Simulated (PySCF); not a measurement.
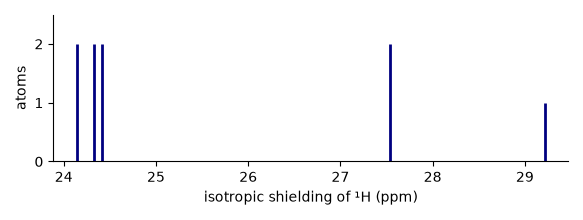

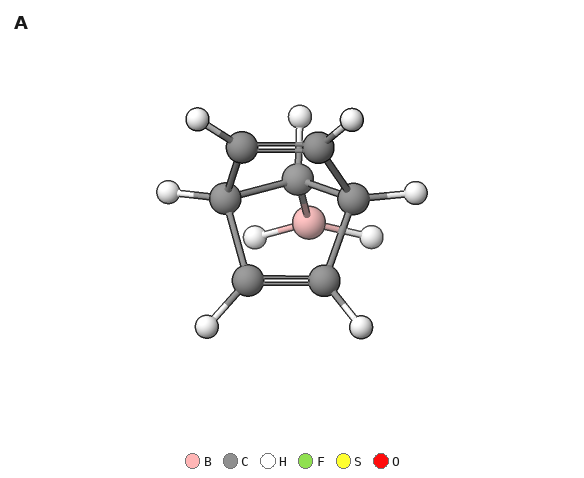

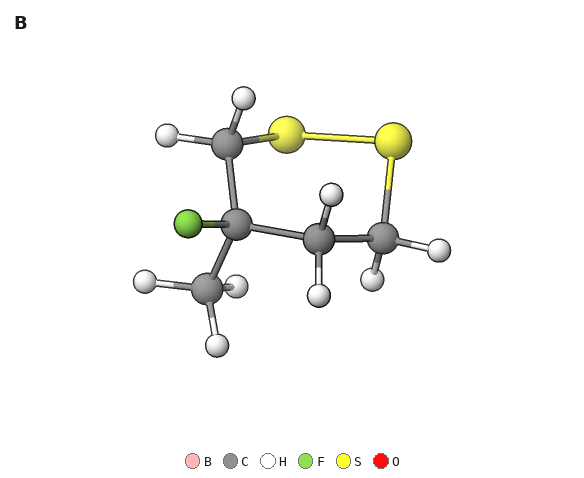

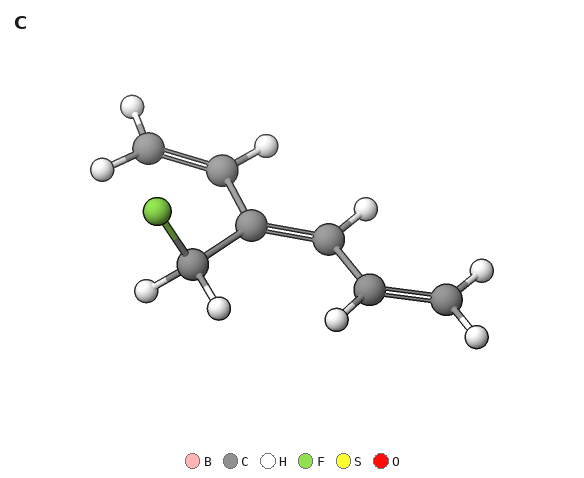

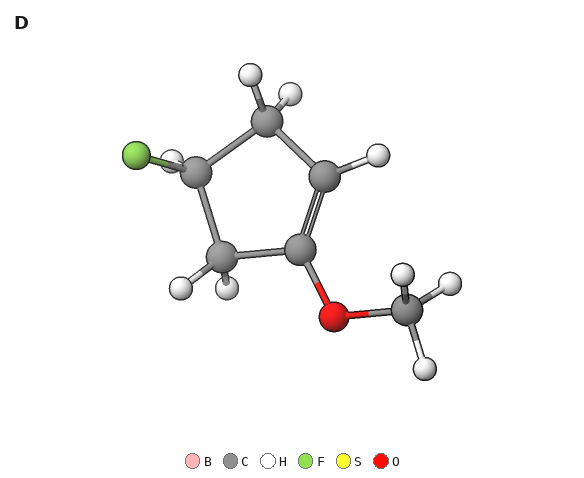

The sticks are computed shieldings of one of the molecules, for one fixed geometry (GFN2-xTB) with near-equal lines merged to their mean. Low shielding means a high chemical shift. Method: GIAO PBE0/pcSseg-1 NMR shielding, non-relativistic, gas phase (PySCF 2.14.0).

Question: Match the spectrum to a structure.

Answer: A, `B[C@H]1[C@H]2C=C[C@@H]1C=C2`. Its 9 H atoms give lines at 24.14 (2 atoms), 24.33 (2 atoms), 24.41 (2 atoms), 27.53 (2 atoms), 29.22 ppm.

The geometry is semi-empirical. Around B such bond lengths and angles can be off by a tenth of an ångström or more and by several degrees, and values that hang on the shape move with them.

Run times: 4 timed runs behind this (PBE0/pcSseg-1 NMR shielding; inputs of 17 atoms) took 20 to 42 s of wall time each, on one thread of various Arm Neoverse processors. The hosts were shared with other jobs.
